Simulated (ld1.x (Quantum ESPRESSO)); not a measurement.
# A TM potential for thallium, from input to tests

Do these settings give a usable potential? It is generated, then checked for transferability, scattering, ghosts and hardness.

The numbers are computed with ld1.x (Quantum ESPRESSO) 7.5 (LDA (PW92), scalar-relativistic, spin-unpolarised reference atom).

### 1 Settings

Typed settings, in words:

- element: thallium (Tl, Z = 81)
- type: norm-conserving Troullier–Martins (Kleinman–Bylander form)
- frozen core: [Xe] 4f14
- valence charge: 13
- reference configuration: 5d10 6s2 6p1
- partial waves: 6s (bound): rc 2.15 bohr; 5d (bound): rc 1.75 bohr; 6p (bound): rc 2.05 bohr
- local potential: the p channel
- core correction: a·sin(br)/r model core inside 0.85 bohr

The nodes and maxima of the atom's own shells, from an earlier all-electron run, set the scale for the radii.

All-electron outer shells of the reference configuration (LDA (PW92), scalar-relativistic, ld1.x):

```
shell  level (eV)  outermost node (bohr)  outermost maximum (bohr)
   4f     -114.40                      –                      0.36
   5p      -76.26                   0.50                      0.90
   5d      -15.62                   0.53                      1.11
   6s       -9.83                   1.04                      2.08
   6p       -2.58                   1.23                      2.91
```

### 2 The generation run

Contents of Tl.in:

```
 &input
   title='Tl', zed=81., rel=1, dft='PW', iswitch=3,
   config='[Xe] 4f14 5d10 6s2 6p1',
   nld=3, rlderiv=2.35, eminld=-3.0, emaxld=5.0, deld=0.02
 /
 &inputp
   pseudotype=2, tm=.true., lloc=1,
   nlcc=.true., rcore=0.85,
   file_pseudopw='Tl.UPF', file_wfcaegen='ae.wfc', file_wfcncgen='nc.wfc', file_beta='beta', file_chi='chi'
 /
3
6S  1  0   2.00   0.00  2.15  2.15  0.0
5D  3  2  10.00   0.00  1.75  1.75  0.0
6P  2  1   1.00   0.00  2.05  2.05  0.0
 &test
   configts(1)='5d10 6s2 6p1'
 /
```

Launch:

```bash
ld1.x < Tl.in > Tl.out
```

Output in Tl.out (without the banner and most projector matrices):

```text
     Program LD1 v.7.5
     --------------------------- All-electron run ----------------------------

     Tl
     scalar relativistic calculation

     atomic number is 81.00
     dft =PW   lsd =0 sic =0 latt =0  beta=0.20 tr2=1.0E-14
     Exchange-correlation= PW
                           (   1   4   0   0   0   0   0)
     mesh =1281 r(mesh) = 100.03807 a.u. xmin = -7.00 dx = 0.01250
     1 Ry =  13.60569312 eV, c = 137.03599908

     n l     nl                  e(Ry)          e(Ha)          e(eV)
     1 0     1S 1( 2.00)     -6289.3469     -3144.6735    -85570.9239
     2 0     2S 1( 2.00)     -1119.8984      -559.9492    -15236.9946
     2 1     2P 1( 6.00)      -963.4360      -481.7180    -13108.2146
     3 0     3S 1( 2.00)      -267.2837      -133.6419     -3636.5802
     3 1     3P 1( 6.00)      -222.2664      -111.1332     -3024.0884
     4 0     4S 1( 2.00)       -59.6008       -29.8004      -810.9098
     4 1     4P 1( 6.00)       -44.8430       -22.4215      -610.1203
     3 2     3D 1(10.00)      -175.5915       -87.7957     -2389.0435
     5 0     5S 1( 2.00)        -9.6505        -4.8252      -131.3011
     5 1     5P 1( 6.00)        -5.6051        -2.8025       -76.2608
     4 2     4D 1(10.00)       -27.5543       -13.7772      -374.8960
     4 3     4F 1(14.00)        -8.4086        -4.2043      -114.4047
     5 2     5D 1(10.00)        -1.1483        -0.5742       -15.6236
     6 0     6S 1( 2.00)        -0.7225        -0.3612        -9.8296
     6 1     6P 1( 1.00)        -0.1893        -0.0947        -2.5758

     final scf error:  7.1E-16 reached in  26 iterations

     Etot =  -40469.940093 Ry,  -20234.970047 Ha, -550621.585612 eV

     Ekin =   45586.901633 Ry,   22793.450817 Ha,  620241.394050 eV
     Encl = -100962.006977 Ry,  -50481.003488 Ha,-1373658.084010 eV
     Eh   =   15639.919253 Ry,    7819.959626 Ha,  212791.941820 eV
     Exc  =    -734.754002 Ry,    -367.377001 Ha,   -9996.837471 eV

     normalization and overlap integrals

     s(1S/1S) =  1.000000  <r> =   0.0163  <r2> =    0.0004  r(max) =   0.0100
     s(2S/2S) =  1.000000  <r> =   0.0688  <r2> =    0.0056  r(max) =   0.0582
     s(2P/2P) =  1.000000  <r> =   0.0624  <r2> =    0.0048  r(max) =   0.0482
     s(3S/3S) =  1.000000  <r> =   0.1777  <r2> =    0.0361  r(max) =   0.1642
     s(3P/3P) =  1.000000  <r> =   0.1794  <r2> =    0.0373  r(max) =   0.1642
     s(4S/4S) =  1.000000  <r> =   0.3919  <r2> =    0.1733  r(max) =   0.3699
     s(4P/4P) =  1.000000  <r> =   0.4179  <r2> =    0.1985  r(max) =   0.3889
     s(3D/3D) =  1.000000  <r> =   0.1625  <r2> =    0.0309  r(max) =   0.1327
     s(5S/5S) =  1.000000  <r> =   0.8759  <r2> =    0.8603  r(max) =   0.8030
     s(5P/5P) =  1.000000  <r> =   1.0067  <r2> =    1.1452  r(max) =   0.8986
     s(4D/4D) =  1.000000  <r> =   0.4400  <r2> =    0.2236  r(max) =   0.3938
     s(4F/4F) =  1.000000  <r> =   0.4677  <r2> =    0.2630  r(max) =   0.3563
     s(5D/5D) =  1.000000  <r> =   1.3923  <r2> =    2.2841  r(max) =   1.1113
     s(6S/6S) =  1.000000  <r> =   2.4713  <r2> =    6.9762  r(max) =   2.0762
     s(6P/6P) =  1.000000  <r> =   3.7735  <r2> =   16.8132  r(max) =   2.9097

     ------------------------ End of All-electron run ------------------------

     --------------------- Generating NC pseudopotential ---------------------

      Generating local pot.: lloc=1, matching radius rcloc =   2.0500

      Computing core charge for nlcc:

       r > 0.85 : true rho core
       r < 0.85 : rho core = a sin(br)/r    a=  32.37  b=   2.85

      Integrated core pseudo-charge :  16.00

      Wfc   6S  rcut= 2.129  Using Troullier-Martins method

      Wfc   5D  rcut= 1.743  Using Troullier-Martins method

     ------------------- End of pseudopotential generation -------------------

     [... the all-electron block is printed once more ...]


     Computing logarithmic derivative in   2.33806
     Computing logarithmic derivative in   2.33806
     Computing the partial wave expansion
     R is outside the sphere for l=    0 j= 0.00
       no projector for channel:   1
     R is outside the sphere for l=    2 j= 0.00

     ---------------------- Testing the pseudopotential ----------------------

     Tl
     scalar relativistic calculation

     atomic number is 81.00   valence charge is 13.00
     dft =PW   lsd =0 sic =0 latt =0  beta=0.20 tr2=1.0E-14
     mesh =1281 r(mesh) = 100.03807 xmin = -7.00 dx = 0.01250

     n l     nl             e AE (Ry)        e PS (Ry)    De AE-PS (Ry)
     3 2     5D   1(10.00)       -1.14831       -1.14832        0.00001
     1 0     6S   1( 2.00)       -0.72246       -0.72247        0.00000
     2 1     6P   1( 1.00)       -0.18932       -0.18932       -0.00000

     eps = 1.8E-15  iter = 15

     Etot =  -40469.940093 Ry,  -20234.970047 Ha, -550621.585612 eV
     Etotps =  -135.741822 Ry,     -67.870911 Ha,   -1846.861579 eV

     Ekin =      63.817715 Ry,      31.908858 Ha,     868.284250 eV
     Encl =    -175.502203 Ry,     -87.751102 Ha,   -2387.829120 eV
     Ehrt =      91.185435 Ry,      45.592717 Ha,    1240.641041 eV
     Ecxc =     -52.755760 Ry,     -26.377880 Ha,    -717.778679 eV
     (Ecc =     -33.698957 Ry,     -16.849478 Ha,    -458.497661 eV)
     Epseu=     -62.487009 Ry,     -31.243505 Ha,    -850.179072 eV

     ---------------------- End of pseudopotential test ----------------------
```

Run time: 2.3 s. Hardware: 1 thread of Neoverse-V1, shared host. (Generation and the later configuration tests together.)

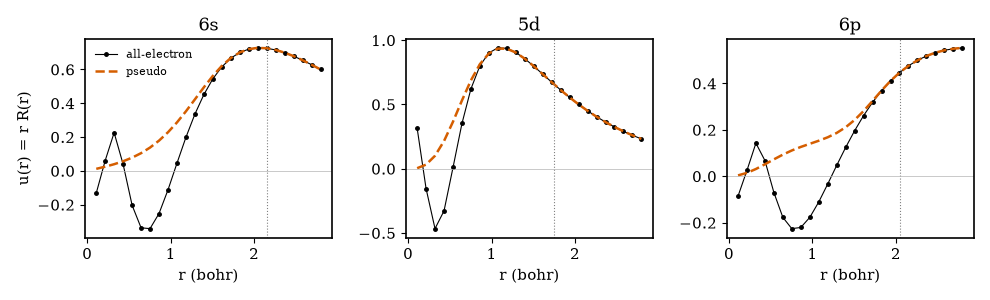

All-electron and pseudo partial waves (6s, 5d, 6p), with the matching radii dotted. The curves join 26 sampled radii, too few to resolve the innermost nodes.

[end of part 1 of 2]
